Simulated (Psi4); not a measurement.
# SiO: geometry relaxation

The run: geometry relaxation of SiO, SMILES O=[Si]. Method and program: BLYP/6-31+G*, RKS (Psi4 1.11).

The geometry comes from this level: PBE0-D4/def2-TZVP.

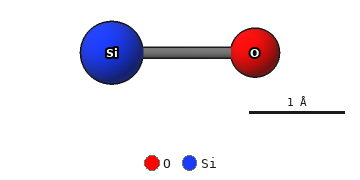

Fig. 1: The input geometry (ball-and-stick view, seen on its broad side). Bond lengths as drawn: O–Si 1.51 Å.

Summary

| quantity | value |
| --- | --- |
| outcome | converged |
| total energy | −364.714097 hartree |
| basis functions | 42 |
| HOMO | −7.40 eV |
| LUMO | −2.84 eV |
| dipole moment | 3.07 D |
| hardware | 1 thread of AMD EPYC (Zen 5), 32 GiB of memory available, shared host |
| wall time | 3.9 s |
| peak memory | 0.28 GiB |

Input (osi_ase.py)
```python
import numpy as np
from ase.calculators.psi4 import Psi4
from ase import Atoms
from ase.optimize import LBFGS

atoms = Atoms(['O', 'Si'], positions=[
    [-0.640700, 0.231500, -0.324000],
    [0.640700, -0.231500, 0.324000],
])
calc = Psi4(atoms=atoms, method='blyp', basis='6-31+G*', memory='1600MB', num_threads=1, charge=0, multiplicity=1, label='osi', reference='rks')
atoms.calc = calc

opt = LBFGS(atoms)
done = opt.run(fmax=0.02, steps=40)
print('converged:', done)
for s, p in zip(atoms.symbols, atoms.positions):
    print(f'{s:2s} {p[0]:12.6f} {p[1]:12.6f} {p[2]:12.6f}')
```

Run as:
```bash
python osi_ase.py
```

What the program printed
```
gradient() will perform analytic gradient computation.

   => Loading Basis Set <=

    Name: 6-31+G*
    Role: ORBITAL
    Keyword: BASIS

         ---------------------------------------------------------
                                   SCF
                              RKS Reference
                        1 Threads,   1525 MiB Core
         ---------------------------------------------------------

  ==> Geometry <==

    Molecular point group: c1
    Full point group: C_inf_v

    Geometry (in Angstrom), charge = 0, multiplicity = 1:

       Center              X                  Y                   Z               Mass
    ------------   -----------------  -----------------  -----------------  -----------------
         O           -0.836819993514     0.302362772058    -0.423177270122    15.994914619570
         SI           0.478425116913    -0.172866262390     0.241938094814    27.976926534650

  Running in c1 symmetry.

  Rotational constants: A = ************  B =      0.69075  C =      0.69075 [cm^-1]
  Rotational constants: A = ************  B =  20708.29299  C =  20708.29299 [MHz]
  Nuclear repulsion =   38.272457140093152

  Charge       = 0
  Multiplicity = 1
  Electrons    = 22
  Nalpha       = 11
  Nbeta        = 11

  ==> Algorithm <==

  SCF Algorithm Type is DF.
  DIIS enabled.
  MOM disabled.
  Fractional occupation disabled.
  Guess Type is SAD.
  Energy threshold   = 1.00e-08
  Density threshold  = 1.00e-08
  Integral threshold = 1.00e-12

  ==> Primary Basis <==

  Basis Set: 6-31+G*
    Blend: 6-31+G*
    Number of shells: 18
    Number of basis functions: 42
    Number of Cartesian functions: 42
    Spherical Harmonics?: false
    Max angular momentum: 2

  ==> DFT Potential <==

   => LibXC <=

    Version 7.1.2

   => Composite Functional: BLYP <=

    BLYP GGA Exchange-Correlation Functional

    Deriv               =              1
    GGA                 =           TRUE
    Meta                =          FALSE

    Exchange Hybrid     =          FALSE
    MP2 Hybrid          =          FALSE

   => Exchange Functionals <=

    1.0000     XC_GGA_X_B88

   => Correlation Functionals <=

    1.0000     XC_GGA_C_LYP

   => LibXC Density Thresholds  <==

    XC_GGA_C_LYP:  1.00E-14
    XC_GGA_X_B88:  1.00E-15

   => Molecular Quadrature <=

    Radial Scheme          =       TREUTLER
    Pruning Scheme         =           NONE
    Nuclear Scheme         =       TREUTLER

    Blocking Scheme        =         OCTREE
    BS radius alpha        =              1
    Pruning alpha          =              1
    Radial Points          =             75
    Spherical Points       =            302
    Total Points           =          44140
    Total Blocks           =            408
    Max Points             =            256
    Max Functions          =             42
    Weights Tolerance      =       1.00E-15

   => Loading Basis Set <=

    Name: (6-31+G* AUX)
    Role: JKFIT
    Keyword: DF_BASIS_SCF

  ==> Integral Setup <==

  DFHelper Memory: AOs need 0.004 GiB; user supplied 1.068 GiB.
  SCF_SUBTYPE=INCORE selected. In-core MEM_DF algorithm will be used.
  Using in-core AOs.

  ==> MemDFJK: Density-Fitted J/K Matrices <==

    J tasked:                   Yes
    K tasked:                    No
    wK tasked:                   No
    Memory [MiB]:              1094
    Algorithm:                 Core
    Schwarz Cutoff:           1E-12
    Mask sparsity (%):       0.1134
    Fitting Condition:        1E-10

   => Auxiliary Basis Set <=

  Basis Set: (6-31+G* AUX)
    Blend: HEAVY-AUG-CC-PVDZ-JKFIT
    Number of shells: 68
    Number of basis functions: 251
    Number of Cartesian functions: 251
    Spherical Harmonics?: false
    Max angular momentum: 3

  Cached 100.0% of DFT collocation blocks in 0.049 [GiB].

  Minimum eigenvalue in the overlap matrix is 2.2866369898E-03.
  Reciprocal condition number of the overlap matrix is 3.7492547602E-04.
    Using symmetric orthogonalization.

  ==> Pre-Iterations <==

  SCF Guess: Superposition of Atomic Densities via on-the-fly atomic UHF (no occupation information).

   -------------------------
    Irrep   Nso     Nmo
   -------------------------
     A         42      42
   -------------------------
    Total      42      42
   -------------------------

  ==> Iterations <==

                           Total Energy        Delta E     RMS |[F,P]|

   @DF-RKS iter SAD:  -364.21245703392128   -3.64212e+02   0.00000e+00
   @DF-RKS iter   1:  -364.29271870365613   -8.02617e-02   2.33226e-02 DIIS/ADIIS
   @DF-RKS iter   2:  -357.33047619170048    6.96224e+00   6.06142e-02 DIIS/ADIIS
   @DF-RKS iter   3:  -364.55018566273475   -7.21971e+00   1.58880e-02 DIIS/ADIIS
   @DF-RKS iter   4:  -364.68922727778784   -1.39042e-01   5.40488e-03 DIIS/ADIIS
   @DF-RKS iter   5:  -364.71262142017179   -2.33941e-02   1.50075e-03 DIIS/ADIIS
   @DF-RKS iter   6:  -364.71408340290117   -1.46198e-03   1.12413e-04 DIIS/ADIIS
   @DF-RKS iter   7:  -364.71409566008077   -1.22572e-05   4.37189e-05 DIIS
   @DF-RKS iter   8:  -364.71409710728403   -1.44720e-06   1.70567e-05 DIIS
   @DF-RKS iter   9:  -364.71409734019244   -2.32908e-07   2.31759e-07 DIIS
   @DF-RKS iter  10:  -364.71409734024746   -5.50244e-11   4.11402e-08 DIIS
   @DF-RKS iter  11:  -364.71409734024894   -1.47793e-12   2.88805e-09 DIIS
  Energy and wave function converged.

  ==> Post-Iterations <==

   Electrons on quadrature grid:
      Ntotal   =   22.0000034929 ; deviation = 3.493e-06

    Orbital Energies [Eh]
    ---------------------

    Doubly Occupied:

       1A    -65.535733     2A    -18.804216     3A     -5.102580
       4A     -3.523800     5A     -3.523800     6A     -3.517102
       7A     -0.851928     8A     -0.393135     9A     -0.288635
      10A     -0.288635    11A     -0.272020

    Virtual:

      12A     -0.104385    13A     -0.104385    14A     -0.012661
      15A      0.007581    16A      0.045513    17A      0.045513
      18A      0.088454    19A      0.186110    20A      0.186110
      21A      0.192606    22A      0.267993    23A      0.325095
      24A      0.329033    25A      0.329033    26A      0.419370
      27A      0.518445    28A      0.518446    29A      0.588939
      30A      0.588939    31A      0.952136    32A      1.141295
      33A      1.141295    34A      1.167295    35A      1.454641
      36A      1.747535    37A      1.747541    38A      1.951642
      39A      1.951642    40A      2.695970    41A      2.839235
      42A      3.865783

    Final Occupation by Irrep:
              A
    DOCC [    11 ]
    NA   [    11 ]
    NB   [    11 ]

  @DF-RKS Final Energy:  -364.71409734024894

   => Energetics <=

    Nuclear Repulsion Energy =             38.2724571400931524
    One-Electron Energy =                -580.7468762376333871
    Two-Electron Energy =                 207.1538381148952226
    DFT Exchange-Correlation Energy =     -29.3935163576039216
    Empirical Dispersion Energy =           0.0000000000000000
    VV10 Nonlocal Energy =                  0.0000000000000000
    Total Energy =                       -364.7140973402489408

Computation Completed

Properties will be evaluated at   0.000000,   0.000000,   0.000000 [a0]

Properties computed using the SCF density matrix

 Multipole Moments:

 ------------------------------------------------------------------------------------
     Multipole            Electronic (a.u.)      Nuclear  (a.u.)        Total (a.u.)
 ------------------------------------------------------------------------------------

 L = 1.  Multiply by 2.5417464519 to convert [e a0] to [Debye]
 Dipole X            :          1.0193381            0.0064094            1.0257475
 Dipole Y            :         -0.3683109           -0.0023159           -0.3706267
 Dipole Z            :          0.5154761            0.0032412            0.5187173
 Magnitude           :                                                    1.2077209

 ------------------------------------------------------------------------------------

	total time  =          1 seconds =       0.02 minutes

         ------------------------------------------------------------
                                   SCF GRAD
         ------------------------------------------------------------

  ==> Geometry <==

    Molecular point group: c1
    Full point group: C_inf_v

    Geometry (in Angstrom), charge = 0, multiplicity = 1:

       Center              X                  Y                   Z               Mass
    ------------   -----------------  -----------------  -----------------  -----------------
         O           -0.836819993514     0.302362772058    -0.423177270122    15.994914619570
         SI           0.478425116913    -0.172866262390     0.241938094814    27.976926534650

  Nuclear repulsion =   38.272457140093152

  ==> Basis Set <==

  Basis Set: 6-31+G*
    Blend: 6-31+G*
    Number of shells: 18
    Number of basis functions: 42
    Number of Cartesian functions: 42
    Spherical Harmonics?: false
    Max angular momentum: 2

  ==> DFJKGrad: Density-Fitted SCF Gradients <==

    Gradient:                    1
    J tasked:                  Yes
    K tasked:                   No
    wK tasked:                  No
    Integrals threads:           1
    Memory [MiB]:             1144
    Schwarz Cutoff:          1E-12
    Fitting Condition:       1E-10

   => Auxiliary Basis Set <=

  Basis Set: (6-31+G* AUX)
    Blend: HEAVY-AUG-CC-PVDZ-JKFIT
    Number of shells: 68
    Number of basis functions: 251
    Number of Cartesian functions: 251
    Spherical Harmonics?: false
    Max angular momentum: 3

  ==> DFT Potential <==

   => LibXC <=

    Version 7.1.2

   => Composite Functional: BLYP <=

    BLYP GGA Exchange-Correlation Functional

    Deriv               =              1
    GGA                 =           TRUE
    Meta                =          FALSE

    Exchange Hybrid     =          FALSE
    MP2 Hybrid          =          FALSE

   => Exchange Functionals <=

    1.0000     XC_GGA_X_B88

   => Correlation Functionals <=

    1.0000     XC_GGA_C_LYP

   => LibXC Density Thresholds  <==

    XC_GGA_C_LYP:  1.00E-14
    XC_GGA_X_B88:  1.00E-15

   => Molecular Quadrature <=

    Radial Scheme          =       TREUTLER
    Pruning Scheme         =           NONE
    Nuclear Scheme         =       TREUTLER

    Blocking Scheme        =         OCTREE
    BS radius alpha        =              1
    Pruning alpha          =              1
    Radial Points          =             75
    Spherical Points       =            302
    Total Points           =          44140
    Total Blocks           =            408
    Max Points             =            256
    Max Functions          =             42
    Weights Tolerance      =       1.00E-15

  -Total Gradient:
     Atom            X                  Y                   Z
    ------   -----------------  -----------------  -----------------
       1        0.000177914780    -0.000064283514     0.000089970901
       2       -0.000143747614     0.000051938111    -0.000072692672

	total time  =          0 seconds =       0.00 minutes
```

Standard output
```
Step     Time          Energy          fmax
LBFGS:    0 00:54:19    -9924.332651        2.254439
LBFGS:    1 00:54:19    -9924.361877        1.141923
LBFGS:    2 00:54:20    -9924.375909        0.136050
LBFGS:    3 00:54:21    -9924.376091        0.010772
converged: True
O     -0.657656     0.237626    -0.332574
Si     0.657589    -0.237603     0.332541
```

Trajectory as extended XYZ (Å, eV, eV/Å), 4 frames, from step=0 to step=3
```
2
Properties=species:S:1:pos:R:3:forces:R:3 step=0 energy=-9924.33273
O    -0.6407    0.2315   -0.3240   -1.9147   0.6918  -0.9683
Si    0.6407   -0.2315    0.3240    1.9135  -0.6914   0.9677
2
Properties=species:S:1:pos:R:3:forces:R:3 step=1 energy=-9924.36196
O    -0.6755    0.2441   -0.3416    0.9677  -0.3497   0.4894
Si    0.6606   -0.2387    0.3341   -0.9699   0.3504  -0.4905
2
Properties=species:S:1:pos:R:3:forces:R:3 step=2 energy=-9924.37599
O    -0.6638    0.2398   -0.3357    0.1137  -0.0411   0.0575
Si    0.6539   -0.2363    0.3307   -0.1155   0.0418  -0.0584
2
Properties=species:S:1:pos:R:3:forces:R:3 step=3 energy=-9924.37617
O    -0.6622    0.2393   -0.3349   -0.0092   0.0033  -0.0046
Si    0.6530   -0.2359    0.3302    0.0074  -0.0027   0.0037
```

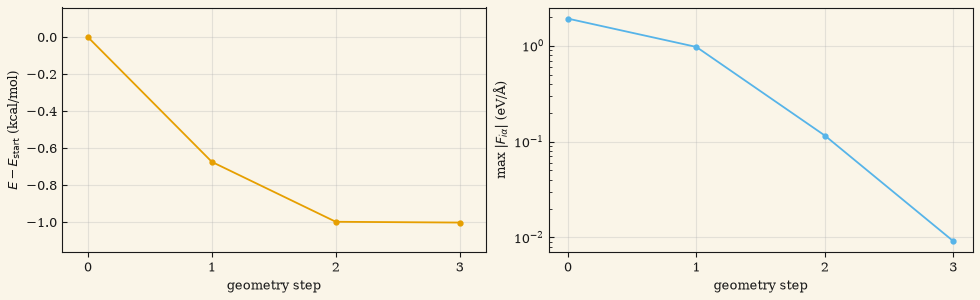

Fig. 2: Progress of the relaxation, step by step (steps are counted from 0).

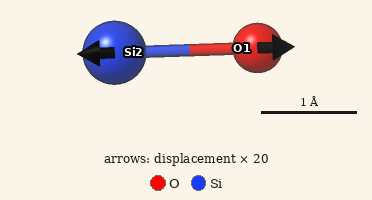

Fig. 3: The starting structure with the displacements as black arrows, magnified 20 times (ball-and-stick view, seen at a tilt). The two geometries are laid on each other by the best rigid fit. The energy falls by 1.00 kcal/mol in 3 geometry steps. The largest force component goes from 1.9 to 0.0092 eV/Å. The largest moves after the best rigid fit, 0.020 Å, are those of O1 and Si2. Largest moves by element: O 0.020 Å, Si 0.020 Å. Among the contacts that change: O1–Si2 1.509 → 1.549 Å. (Atoms are counted from 1 in the order of the input.)

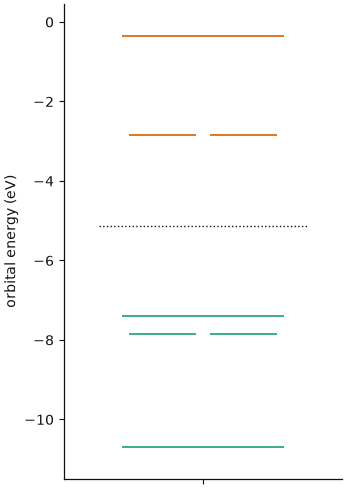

Fig. 4: Orbital energies near the frontier; the dotted line parts filled from empty levels, and levels within 0.02 eV of each other stand side by side. Highest filled −7.40 eV, lowest empty −2.84 eV, 4.56 eV apart.
